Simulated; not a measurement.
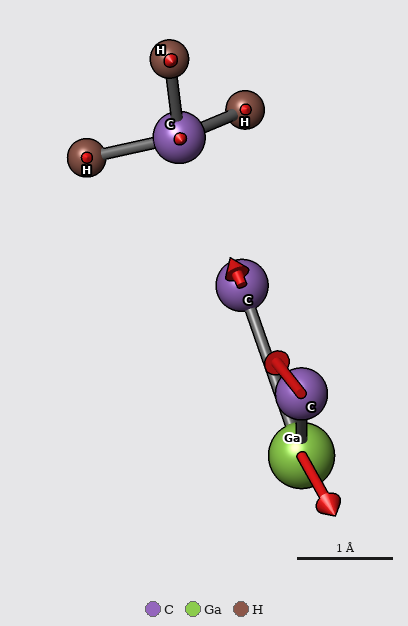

This is a relaxation of C$_{3}$H$_{3}$Ga. The starting structure is drawn; red arrows show the displacements, at their true length. The two geometries are superimposed by the best rigid fit.

A ball-and-stick model, seen from a free direction.



Level of theory: RKS PBE-D4/def2-SVP.

Input
```yaml
crystal:
  periodic: [false, false, false]
  atoms:
    - {symbol: C, position_ang: [-0.429843, 0.987483, -0.495728]}
    - {symbol: Ga, position_ang: [0.655246, -2.478171, 0.610244]}
    - {symbol: C, position_ang: [1.197193, -1.780491, 1.525993]}
    - {symbol: C, position_ang: [0.266697, -0.618242, 0.307060]}
    - {symbol: H, position_ang: [-0.066127, 1.078584, -1.520111]}
    - {symbol: H, position_ang: [-0.103011, 1.855596, 0.078602]}
    - {symbol: H, position_ang: [-1.520154, 0.955241, -0.506071]}
basis:
  gaussian: {orbitals: def2-SVP}
hamiltonian: {xc: pbe, dispersion: d4}
relax: {f_tol: 0.03, max_steps: 250}
```

Launched with:
```bash
dft run in.yaml --threads 2 --pin off --events-out ev --progress --plain --max-ram 4352MiB
```

What happened in the run?

Answer. After 18 accepted moves (19 points after the start) the energy has fallen by 18.694 eV. Largest force component: 38 eV/Å at the start, 0.019 eV/Å at the end. The line search rejected the trial step at point 15 of the run, counted from 0. C3 moves most after the best rigid fit: 1.18 Å. By element the largest moves are C 1.18 Å, Ga 1.12 Å, H 0.13 Å. Near-neighbour distances that change, for instance: Ga2–C4 1.924 → 3.253 Å, Ga2–C3 1.272 → 2.010 Å, C3–C4 1.924 → 1.243 Å, C1–C4 1.926 → 1.455 Å. New bonds form: C1–C4 (1.93 → 1.45 Å), C3–C4 (1.92 → 1.24 Å). Bonds break: Ga2–C4 (1.92 → 3.25 Å).

Timing: a run of the calculation behind this (7 atoms in its input) took 41 s on 2 threads of Intel Xeon Platinum 8259CL. The host was shared, and the program was a development build.
